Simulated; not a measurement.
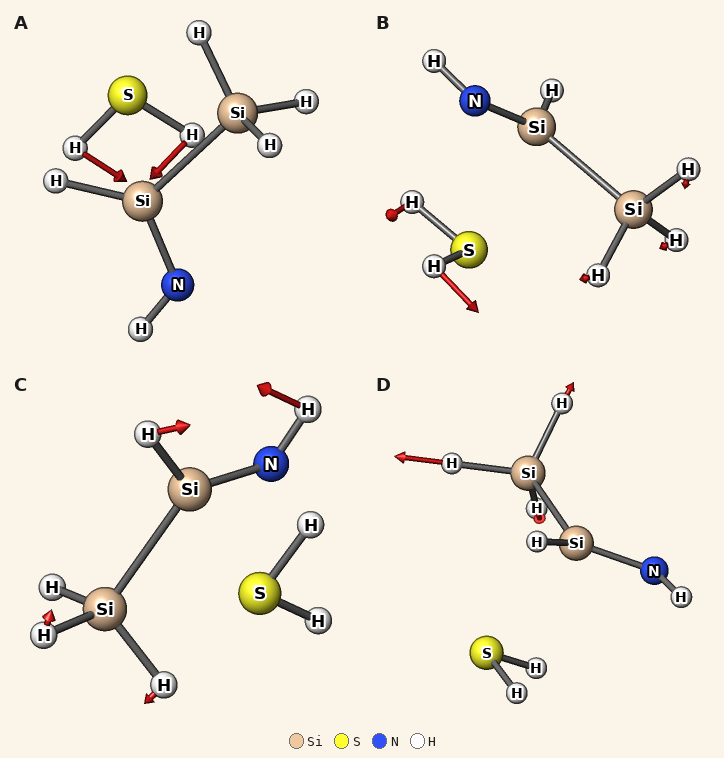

4 normal modes of one molecule or complex, as arrows. Harmonic vibrations computed with RKS PBE0-D4/def2-TZVP at a stationary point of the same level.

> Match the panels to the wavenumbers 76 cm⁻¹, 648 cm⁻¹, 1199 cm⁻¹, 2210 cm⁻¹.

A: 1199 cm⁻¹, H–S–H bending
B: 76 cm⁻¹
C: 648 cm⁻¹, H–N–Si bending
D: 2210 cm⁻¹, Si–H stretching

The PBE0-D4/def2-TZVP vibrational analysis behind this (11 atoms in its input) took 94 s of wall time on 4 threads (processor not recorded). The program was a development build.
